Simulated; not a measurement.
# Li(100) / 5.25 Å vacuum / Li(100) under bias

Wanted: I(V), the biased transmission and the potential profile of Li(100) / 5.25 Å vacuum / Li(100).

Method: plane-wave DFT, PBE, PAW files; density and current solved under bias between two reservoirs (Landauer), atoms on ideal sites.

### 1. Starting point

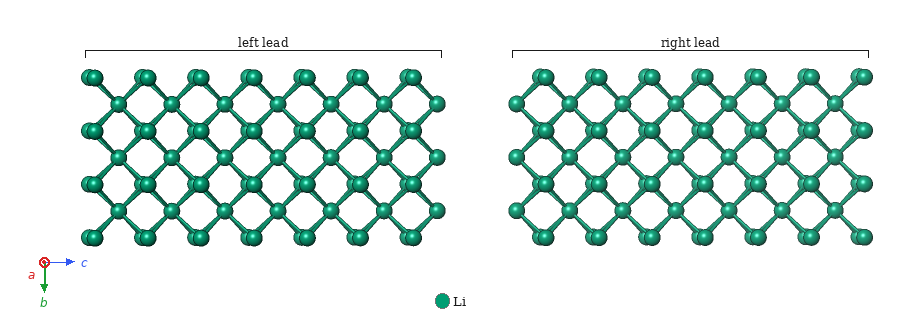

The starting structure, seen from the side, with the c axis across the page (lithium teal). 1×3×1 cells are drawn. Some periodic images of atoms are drawn too.

The cell holds 28 atoms: 28 Li. Cell: a = 3.510 Å, b = 3.510 Å, c = 64.880 Å, α = 90.0°, β = 90.0°, γ = 90.0°. It derives from Li. Regions: left lead, 14 atoms (14 Li); right lead, 14 atoms (14 Li). Vacuum lies along c.

### 2. Current against voltage

The density is solved on a 6×6 mesh with one point along the slab's normal, since vacuum closes the cell; the transmission takes a finer 12×12 mesh, because tunnelling weighs small parts of the zone. The current is taken at 300 K, and the energy step of 0.036 eV resolves that Fermi function; the density is filled with the wider smearing of 0.1 eV, which the coarser mesh needs. The outer part of each lead acts as a reservoir.

r

The input, input.yaml:

```yaml
crystal:
  lattice:
    - [3.51, 0.0, 0.0]
    - [0.0, 3.51, 0.0]
    - [0.0, 0.0, 64.88]
  atoms:
    - { symbol: Li, position: [0.0, 0.0, 0.107891492] }
    - { symbol: Li, position: [0.5, 0.5, 0.1349414303] }
    - { symbol: Li, position: [0.0, 0.0, 0.1619913687] }
    - { symbol: Li, position: [0.5, 0.5, 0.189041307] }
    - { symbol: Li, position: [0.0, 0.0, 0.2160912454] }
    - { symbol: Li, position: [0.5, 0.5, 0.2431411837] }
    - { symbol: Li, position: [0.0, 0.0, 0.2701911221] }
    - { symbol: Li, position: [0.5, 0.5, 0.2972410604] }
    - { symbol: Li, position: [0.0, 0.0, 0.3242909988] }
    - { symbol: Li, position: [0.5, 0.5, 0.3513409371] }
    - { symbol: Li, position: [0.0, 0.0, 0.3783908755] }
    - { symbol: Li, position: [0.5, 0.5, 0.4054408138] }
    - { symbol: Li, position: [0.0, 0.0, 0.4324907522] }
    - { symbol: Li, position: [0.5, 0.5, 0.4595406905] }
    - { symbol: Li, position: [0.5, 0.5, 0.5404593095] }
    - { symbol: Li, position: [0.0, 0.0, 0.5675092478] }
    - { symbol: Li, position: [0.5, 0.5, 0.5945591862] }
    - { symbol: Li, position: [0.0, 0.0, 0.6216091245] }
    - { symbol: Li, position: [0.5, 0.5, 0.6486590629] }
    - { symbol: Li, position: [0.0, 0.0, 0.6757090012] }
    - { symbol: Li, position: [0.5, 0.5, 0.7027589396] }
    - { symbol: Li, position: [0.0, 0.0, 0.7298088779] }
    - { symbol: Li, position: [0.5, 0.5, 0.7568588163] }
    - { symbol: Li, position: [0.0, 0.0, 0.7839087546] }
    - { symbol: Li, position: [0.5, 0.5, 0.810958693] }
    - { symbol: Li, position: [0.0, 0.0, 0.8380086313] }
    - { symbol: Li, position: [0.5, 0.5, 0.8650585697] }
    - { symbol: Li, position: [0.0, 0.0, 0.892108508] }
kpoints:
  mp_grid: { grid: [6, 6, 1] }
hamiltonian:
  xc: pbe
scf:
  occupations: { method: fermi_dirac, width: 0.1 }
  max_iter: 80
output:
  current_voltage:
    leads: [[6, 8], [20, 22]]
    bias: [0.3, 0.6, 1.0, 1.5, 2.0, 2.5, 3.0]
    kmesh: [12, 12]
    de: 0.036
    electrode_ends: [13, 14]
  write_potential: true
  write_density: true
  volumetric_format: npy
  elf: true
```

Launch:

```bash
dft run input.yaml --threads 8 --pin off --max-ram 14336MiB --backend cpu --events-out ev --progress --plain --runs-dir out
```

Numbers of over 12 decimals in the logs are rounded to 6 here.

The program printed:

```text
Engine: dft, aarch64-unknown-linux-gnu
Pseudopotentials: kind: paw
Pseudopotential: Li, paw, valence charge 3, recommended cutoff 420 eV (normal), Li.paw
Functional definition: PBE
  parameter kappa = 0.804
  parameter beta = 0.066725
  exchange = pbe_x(kappa = kappa, mu = beta*pi^2/3)
  correlation = pbe_c(beta = beta)
Crystal: 28 atoms, lattice volume = 799.328 Å³
Basis set: ecut = 420 eV, 15573 PW (Γ)
Bands: 70, of which v1, the nominal top of the filled ones, is band 42 counted from 1 (41 counted from 0)
Symmetry: 16 space group operations
Space group: P4/mmm (ITA 123), of the structure as read, at distance tolerance 9.3e-5 Å
k-points: 10 of 36
Non-local potential: Li, projectors of the file, l = 0: 3, l = 1: 2, l = 2: 1
PAW form: soft (Blöchl's): semilocal exchange-correlation on the pseudo side does not see the compensation charge
PAW one-centre angular grid: Li, 110 points (default); XC on 64 Gauss nodes
Initial density: superposition of atomic densities (neutral atoms: chi_scale 0, normalization atom), corrected by the library's trained network
Initial wavefunctions: pseudopotential atomic-orbital guess
Functional: x = pbe(κ = 0.804, μ = 0.219515), c = pbe(β = 0.066725)
SCF iter   1: F=—  HF=-5730.086431 eV  |F-HF|=—  |Δ(HF+E_count)|=         —  Δρ=6.91e-4  dr2=1.21e-1  ethr=1.77e-3  ⟨swp⟩=13.7  Hψ=4874  notcnv=0  defer=44
preconditioner: auto → LDOS  [metal: Δε(μ)=0.066 eV  Ē_g=3.618 eV  σ=0.100 eV  W_gap=0.16  n_scr=82 (ndim 8)  ℏωp=6.9 eV  f_vac=0.178  D(μ)=14.09/eV (n_scr^D=36)  β→1.0]
SCF iter   2: F=—  HF=-5730.088876 eV  |F-HF|=—  |Δ(HF+E_count)|=   2.44e-3  Δρ=3.92e-4  dr2=2.15e-2  ethr=1.44e-4  ⟨swp⟩=1.9  Hψ=845  notcnv=0  defer=45
SCF iter   3: F=—  HF=-5730.088811 eV  |F-HF|=—  |Δ(HF+E_count)|=   6.43e-5  Δρ=1.35e-4  dr2=1.23e-3  ethr=2.56e-5  ⟨swp⟩=1.4  Hψ=650  notcnv=0  defer=45
SCF iter   4: F=—  HF=-5730.089004 eV  |F-HF|=—  |Δ(HF+E_count)|=   1.93e-4  Δρ=4.04e-5  dr2=2.01e-4  ethr=1.47e-6  ⟨swp⟩=1.9  Hψ=709  notcnv=0  defer=45
SCF iter   5: F=—  HF=-5730.089010 eV  |F-HF|=—  |Δ(HF+E_count)|=   5.65e-6  Δρ=1.28e-5  dr2=1.19e-5  ethr=2.39e-7  ⟨swp⟩=1.2  Hψ=646  notcnv=0  defer=45
SCF iter   6: F=—  HF=-5730.089024 eV  |F-HF|=—  |Δ(HF+E_count)|=   1.38e-5  Δρ=2.49e-6  dr2=2.02e-7  ethr=1.42e-8  ⟨swp⟩=2.0  Hψ=816  notcnv=0  defer=45
SCF iter   7: F=-5730.089024 eV  HF=-5730.089024 eV  |F-HF|=2.07e-9  |Δ(HF+E_count)|=   5.29e-8  Δρ=5.23e-7  dr2=4.56e-9  ethr=1.19e-10  ⟨swp⟩=22.3  Hψ=3183  notcnv=0
SCF 1 converged in 7 iterations: F = -5730.089024 eV  dr2 = 4.56e-9
  greatest PAW one-centre occupation: 1.000 electrons in one spin orbital (limit 2), on the Li atom at site 14 (counted from 0), in its partial waves of l = 0
bias +0 V, iteration  1: dr2 1.09e-3 eV, mean Fermi level -0.0644 eV
bias +0 V, iteration  2: dr2 1.40e-5 eV, mean Fermi level -0.0631 eV
bias +0 V, iteration  3: dr2 1.56e-6 eV, mean Fermi level -0.0628 eV
bias +0 V, iteration  4: dr2 9.37e-8 eV, mean Fermi level -0.0627 eV
bias +0.3 V, iteration  1: dr2 5.21e1 eV, mean Fermi level -0.0622 eV
bias +0.3 V, iteration  2: dr2 2.19e-2 eV, mean Fermi level -0.0654 eV
bias +0.3 V, iteration  3: dr2 2.07e-3 eV, mean Fermi level -0.0630 eV
bias +0.3 V, iteration  4: dr2 1.20e-5 eV, mean Fermi level -0.0632 eV
bias +0.3 V, iteration  5: dr2 8.61e-7 eV, mean Fermi level -0.0631 eV
bias +0.3 V, iteration  6: dr2 1.55e-7 eV, mean Fermi level -0.0631 eV
bias +0.3 V, iteration  7: dr2 7.95e-9 eV, mean Fermi level -0.0631 eV
bias +0.6 V, iteration  1: dr2 4.75e-4 eV, mean Fermi level -0.0634 eV
bias +0.6 V, iteration  2: dr2 3.01e-6 eV, mean Fermi level -0.0633 eV
bias +0.6 V, iteration  3: dr2 7.52e-7 eV, mean Fermi level -0.0633 eV
bias +0.6 V, iteration  4: dr2 1.17e-8 eV, mean Fermi level -0.0633 eV
bias +1 V, iteration  1: dr2 1.74e-3 eV, mean Fermi level -0.0646 eV
bias +1 V, iteration  2: dr2 4.98e-5 eV, mean Fermi level -0.0649 eV
bias +1 V, iteration  3: dr2 3.25e-6 eV, mean Fermi level -0.0649 eV
bias +1 V, iteration  4: dr2 4.60e-7 eV, mean Fermi level -0.0649 eV
bias +1 V, iteration  5: dr2 1.58e-8 eV, mean Fermi level -0.0649 eV
bias +1.5 V, iteration  1: dr2 3.62e-2 eV, mean Fermi level -0.0693 eV
bias +1.5 V, iteration  2: dr2 3.49e-4 eV, mean Fermi level -0.0694 eV
bias +1.5 V, iteration  3: dr2 1.29e-4 eV, mean Fermi level -0.0696 eV
bias +1.5 V, iteration  4: dr2 2.69e-6 eV, mean Fermi level -0.0696 eV
bias +1.5 V, iteration  5: dr2 4.79e-7 eV, mean Fermi level -0.0696 eV
bias +1.5 V, iteration  6: dr2 3.26e-8 eV, mean Fermi level -0.0696 eV
bias +2 V, iteration  1: dr2 3.14e-1 eV, mean Fermi level -0.0703 eV
bias +2 V, iteration  2: dr2 8.27e-3 eV, mean Fermi level -0.0714 eV
bias +2 V, iteration  3: dr2 1.09e-3 eV, mean Fermi level -0.0716 eV
bias +2 V, iteration  4: dr2 7.41e-6 eV, mean Fermi level -0.0716 eV
bias +2 V, iteration  5: dr2 4.33e-6 eV, mean Fermi level -0.0717 eV
bias +2 V, iteration  6: dr2 2.41e-6 eV, mean Fermi level -0.0717 eV
bias +2 V, iteration  7: dr2 1.36e-7 eV, mean Fermi level -0.0718 eV
bias +2 V, iteration  8: dr2 2.71e-8 eV, mean Fermi level -0.0718 eV
bias +2.5 V, iteration  1: dr2 2.34e-1 eV, mean Fermi level -0.0734 eV
bias +2.5 V, iteration  2: dr2 5.43e-2 eV, mean Fermi level -0.0772 eV
bias +2.5 V, iteration  3: dr2 2.23e-2 eV, mean Fermi level -0.0781 eV
bias +2.5 V, iteration  4: dr2 1.92e-3 eV, mean Fermi level -0.0784 eV
bias +2.5 V, iteration  5: dr2 3.08e-4 eV, mean Fermi level -0.0787 eV
bias +2.5 V, iteration  6: dr2 5.34e-5 eV, mean Fermi level -0.0788 eV
bias +2.5 V, iteration  7: dr2 3.45e-6 eV, mean Fermi level -0.0789 eV
bias +2.5 V, iteration  8: dr2 1.02e-6 eV, mean Fermi level -0.0789 eV
bias +2.5 V, iteration  9: dr2 1.43e-8 eV, mean Fermi level -0.0789 eV
bias +3 V, iteration  1: dr2 1.14e0 eV, mean Fermi level -0.0969 eV
bias +3 V, iteration  2: dr2 8.86e-1 eV, mean Fermi level -0.0974 eV
bias +3 V, iteration  3: dr2 1.26e-2 eV, mean Fermi level -0.0997 eV
bias +3 V, iteration  4: dr2 9.16e-3 eV, mean Fermi level -0.1011 eV
bias +3 V, iteration  5: dr2 4.45e-3 eV, mean Fermi level -0.1002 eV
bias +3 V, iteration  6: dr2 1.67e-4 eV, mean Fermi level -0.1011 eV
bias +3 V, iteration  7: dr2 6.04e-6 eV, mean Fermi level -0.1012 eV
bias +3 V, iteration  8: dr2 3.25e-6 eV, mean Fermi level -0.1013 eV
bias +3 V, iteration  9: dr2 2.35e-7 eV, mean Fermi level -0.1012 eV
bias +3 V, iteration 10: dr2 1.53e-8 eV, mean Fermi level -0.1012 eV
transmission: 86 of 840 steps passed
transmission: 176 of 840 steps passed
[...]
transmission: 840 of 840 steps passed
WARN: The output density's exchange-correlation potential varies sharply where the density is thin. Do not read a vacuum level from v_tot or v_xc, or from such a field of the output density. On a cell that repeats whose density bears no net charge and no dipole along the vacuum's axis use v_es (v_loc + v_h of the components); under efield.dipole_correction with no amplitude use v_es + v_field, which holds any externa [...]
SCF converged after 7 iterations
Free energy (F): -5730.089024 eV
Harris-Foulkes:  -5730.089024 eV  (|F-HF|=2.07e-9)
Internal energy: -5729.628843 eV  (E = F + TS)
E sigma→0 (E₀):  -5729.858933 eV
Entropy (-TS):   -0.460181 eV (-16.435 meV/atom)
Fermi energy:    -0.063314 eV
--- Per-component energies (eV) ---
  E_band       = -2655.804063
  E_kinetic    = 584.935320
  E_local      = -19712.100654  (includes V_loc(G=0)·N_el)
  E_nonlocal   = -931.857610
  E_hartree    = 9056.623801
  E_xc         = -276.910493
  E_vxc        = -356.297785  (∫ρ·V_xc dr)
  E_paw        = -587.974371  (= ΣΔE_a)
  E_vpaw       = -353.730263  (= ΣTr[D̂ρ^β])
  E_aug_tail   = 0.000347  (compensation charges beyond the density's cutoff)
  E_ewald      = 6137.654815
  E_smearing   = -0.460181  (= −TS)
  E_closure    = -0.000000  (closes the sum)
  Σ components = -5730.089024   (vs F -5730.089024, Δ=0.00e0)
--- Band table (eV; the first three rows and the last of 10) ---
  k-point 0: bands = [... 38 lower, -2.0848, -2.0465, -1.5745, -1.5064, -1.0274, -0.9082, -0.4492, -0.2603, ... 24 higher]
  k-point 1: bands = [... 38 lower, -1.8301, -1.7945, -1.3214, -1.2584, -0.7760, -0.6661, -0.2017, -0.0268, ... 24 higher]
  k-point 2: bands = [... 38 lower, -1.0863, -1.0585, -0.6052, -0.5588, -0.1080, -0.0331, 0.3674, 0.4710, ... 24 higher]
  k-point 9: bands = [... 38 lower, 0.6839, 0.6839, 1.0429, 1.0429, 1.0486, 1.0486, 1.5043, 1.5043, ... 24 higher]
--- Current–voltage curve ---
  leads      : [6, 8] from 7.00 to 29.81 and [20, 22] from 35.07 to 57.88 Å, reservoirs outside 21.52 and 43.36
  electrodes : end at 29.81 and 35.07 Å
  density    : 138 bands, filled at a thermal energy of 1.000e-1 eV; current at 300 K
  bias (V)   current (A)   every other point   every other energy   edges, levels   drop (V)   electrons moved   misfit (meV)   iterations
        +0      0.0000e0            0.0000e0             0.0000e0        0.0000e0     +0.000            0.00e0           20.9   4
      +0.3     4.5448e-6           4.5455e-6            4.5445e-6      1.1919e-10     +0.272           6.54e-3           21.2   7
      +0.6     9.1291e-6           8.9996e-6            9.1314e-6      2.5689e-10     +0.543           1.30e-2           21.6   4
        +1     1.4802e-5           1.4935e-5            1.4795e-5      9.8455e-10     +0.901           2.15e-2           21.0   5
      +1.5     2.0786e-5           2.1382e-5            2.0778e-5      6.9839e-10     +1.347           3.18e-2           44.1   6
        +2     2.4888e-5           2.3770e-5            2.4882e-5       1.1714e-9     +1.837           4.42e-2           43.7   8
      +2.5     2.4915e-5           2.4682e-5            2.4915e-5       1.0254e-9     +2.337           5.40e-2           35.3   9
        +3     2.2120e-5           2.3482e-5            2.2113e-5      8.0871e-11     +2.834           5.21e-2           35.2   10
  At 0 V the conductance is 1.5093e-5 S, 1.2251e14 S/m².
```

It took 12 min on 8 threads of Arm Neoverse V1, shared host; peak memory 5.3 GiB; 80 min of CPU time.

Numbers from this step:

```
free energy                 : -5730.0890 eV
energy at zero smearing     : -5729.8589 eV
Fermi energy                : -0.06331 eV
conductance at 0 V          : 1.23e14 S/m²
conductance at 0 V per cell : 0.1948 G₀
current at 0.3 V            : 4.54e-6 A
voltage drop at 0.3 V       : 0.2716 V
current at 0.6 V            : 9.13e-6 A
voltage drop at 0.6 V       : 0.5433 V
current at 1 V              : 1.48e-5 A
voltage drop at 1 V         : 0.9011 V
current at 1.5 V            : 2.08e-5 A
voltage drop at 1.5 V       : 1.347 V
current at 2 V              : 2.49e-5 A
voltage drop at 2 V         : 1.837 V
current at 2.5 V            : 2.49e-5 A
```

Cell area 12.320 Å². The current through one cell, I by bias:

```
bias (V)  current through one cell, I (μA)
    0.00                                 0
    0.30                              4.54
    0.60                              9.13
    1.00                              14.8
    1.50                              20.8
    2.00                              24.9
    2.50                              24.9
    3.00                              22.1
```

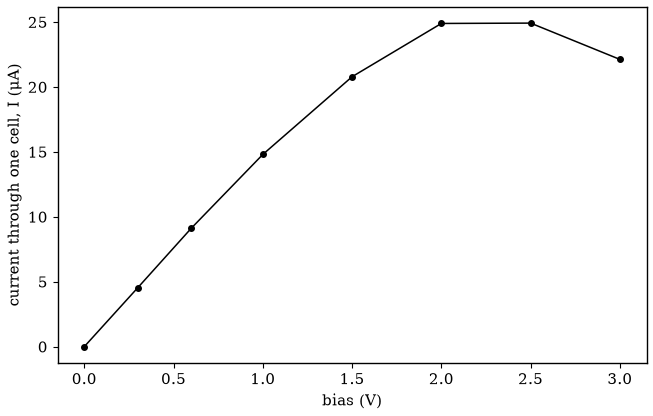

Current through one cell, I against bias.

Curves for up to five of the biases; the window between the two Fermi levels is ±V/2. Table of transmission per spin, zone mean by energy, zero at the mean Fermi level; read off at these points:

```
energy (eV)    0 V  0.6 V   1.5 V     2 V      3 V
       -1.5      -      -       -       -  0.00599
       -1.0      -      -  0.0445  0.0420   0.0221
       -0.5      -  0.110  0.0978  0.0934   0.0572
        0.0  0.192  0.197   0.178   0.171    0.103
        0.5      -  0.300   0.250   0.222    0.165
        1.0      -      -   0.288   0.262    0.140
        1.5      -      -       -       -    0.191
```

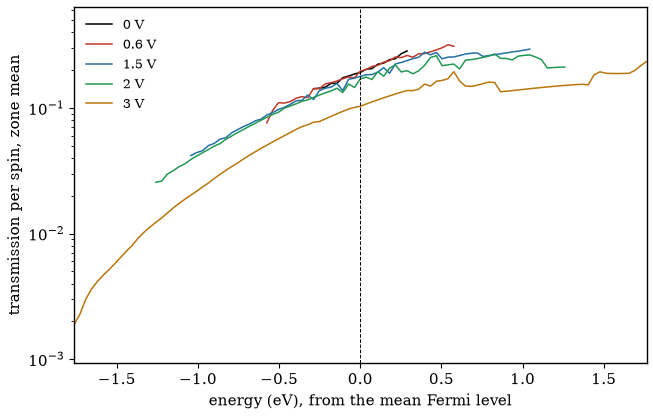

Transmission per spin, zone mean, plotted against energy.

The open channels of the leads at 0 V, zone mean by energy, zero at the Fermi level:

```
energy (eV)  channels left  channels right
     -0.288           1.03            1.03
     -0.252           1.03            1.03
     -0.216           1.03            1.03
     -0.180           1.12            1.12
     -0.144           1.12            1.12
     -0.108           1.17            1.17
     -0.072           1.17            1.17
     -0.036           1.17            1.17
      0.000           1.23            1.23
      0.036           1.23            1.23
      0.072           1.17            1.17
      0.108           1.23            1.23
      0.144           1.26            1.26
      0.180           1.28            1.28
      0.216           1.23            1.23
      0.252           1.34            1.34
      0.288           1.34            1.34
```

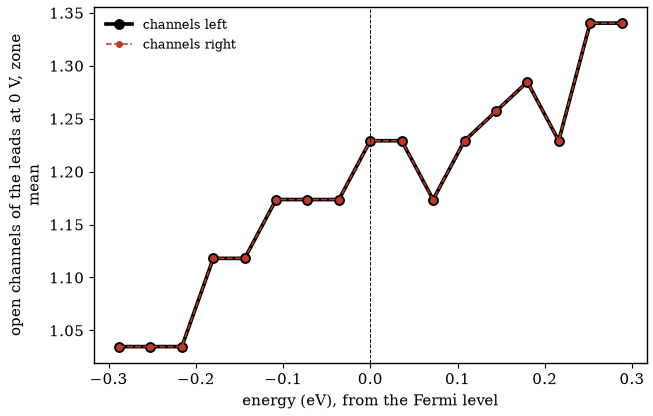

Open channels of the leads at 0 V, zone mean against energy.

Hartree potential energy less that at 0 V, planar mean against z:

```
z (Å)  0.3 V (eV)  0.6 V (eV)  1 V (eV)  1.5 V (eV)  2 V (eV)  2.5 V (eV)  3 V (eV)
    0      1.4e-4      2.1e-5   0.00276     0.00595    0.0131      0.0185   0.00945
    5       0.140       0.279     0.468       0.702     0.939        1.17      1.39
   10       0.148       0.296     0.493       0.737     0.985        1.23      1.46
   15       0.139       0.278     0.464       0.697     0.938        1.18      1.41
   20       0.135       0.271     0.451       0.677     0.916        1.15      1.37
   25       0.138       0.275     0.457       0.683     0.920        1.15      1.38
   30       0.144       0.286     0.476       0.717     0.978        1.22      1.42
   35      -0.141      -0.278    -0.470      -0.691    -0.941       -1.20     -1.38
   40      -0.140      -0.278    -0.467      -0.709    -0.955       -1.21     -1.44
   45      -0.135      -0.270    -0.444      -0.665    -0.914       -1.18     -1.45
   50      -0.141      -0.284    -0.478      -0.725    -0.974       -1.23     -1.51
   55      -0.149      -0.298    -0.499      -0.752     -1.00       -1.26     -1.53
   60      -0.136      -0.273    -0.455      -0.686    -0.913       -1.15     -1.40
```

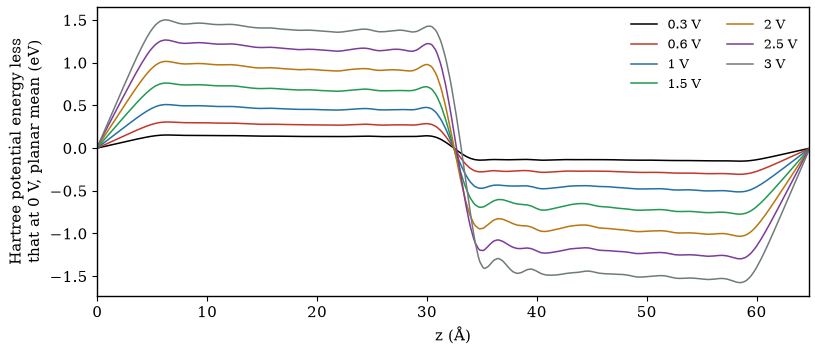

Hartree potential energy less that at 0 V, planar mean, plotted against z.

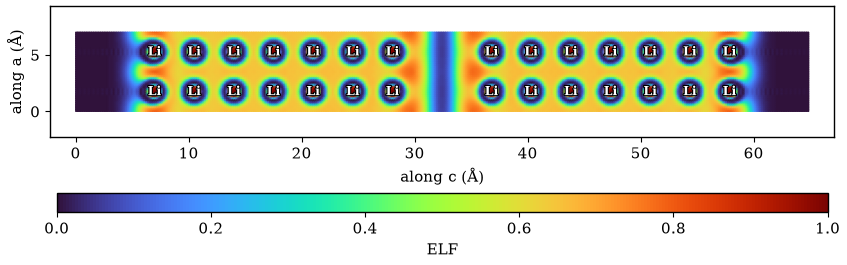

ELF in the ca plane at fractional y = 0.000, with atoms of Li within 0.2 Å of it. It is the smooth field of the valence electrons, not physical close to the nuclei. The map starts off the cell's origin, so that atoms lie inside it.

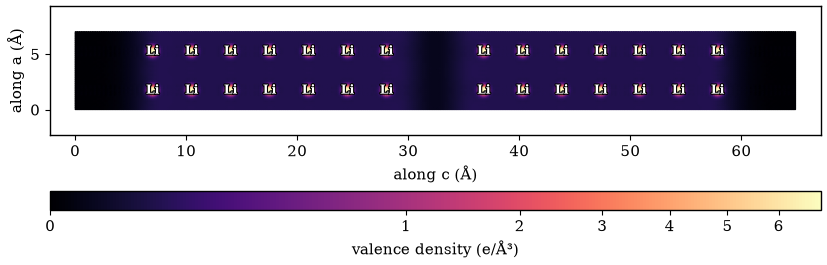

Valence density in the ca plane at fractional y = 0.000, with atoms of Li within 0.2 Å of it. It is the smooth field of the valence electrons, not physical close to the nuclei. The map starts off the cell's origin, so that atoms lie inside it. The colour scale is stretched toward low values.

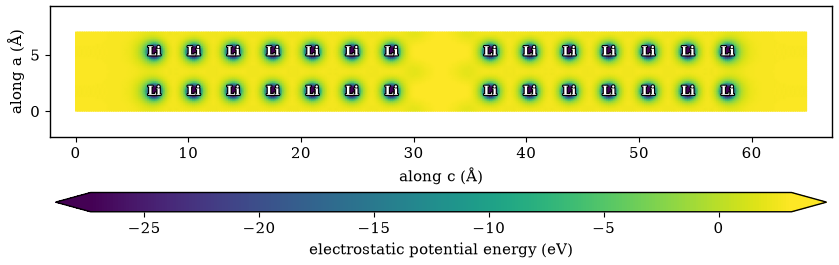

Electrostatic potential energy in the ca plane at fractional y = 0.000, with atoms of Li within 0.2 Å of it. With pseudopotentials it is smooth inside the atoms' cores, unlike the true potential. The map starts off the cell's origin, so that atoms lie inside it.

The biased cycles converged, and the potential of a lead differs from one period to the next by at most 44 meV, within some hundredths of an eV as wanted.

By hand: at 3 V the transmission averages 0.0956 per spin between −V/2 and V/2, so I ≈ G0 T V = 7.748×10⁻⁵ S × 0.0956 × 3 V = 2.2e-5 A, against 2.2e-5 A from the program's sum.

### 3. Slope of the curve

r

This step: plane-wave DFT, PBE, PAW files; density and current solved under bias between two reservoirs (Landauer), differences of the sweep.

Table of dI/dV by differences by bias:

```
bias (V)  dI/dV by differences (G0 a cell)
    0.15                             0.196
    0.45                             0.197
    0.80                             0.183
    1.25                             0.154
    1.75                             0.106
    2.25                            6.9e-4
    2.75                           -0.0722
```

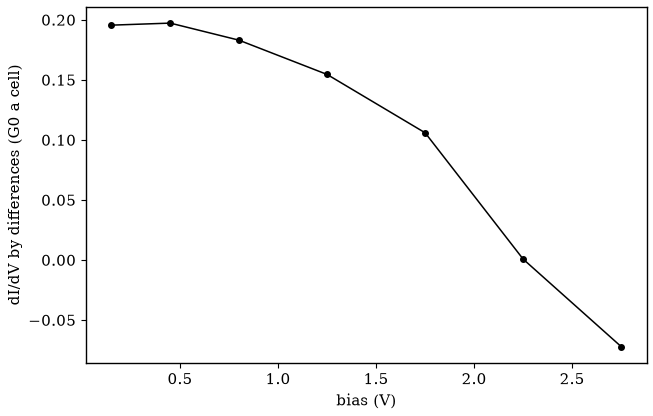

dI/dV by differences, plotted against bias.

[end of part 1 of 2]

[Logs are printed without paths, hosts, clocks, repeated set-up lines and the standing remarks that a program may print on its own settings, such as how far it seeks lower states.]

[Hosts, paths, dates, database ids (printed as entryN), source tags and the programs' standing remarks are cut or masked in the printed files.]
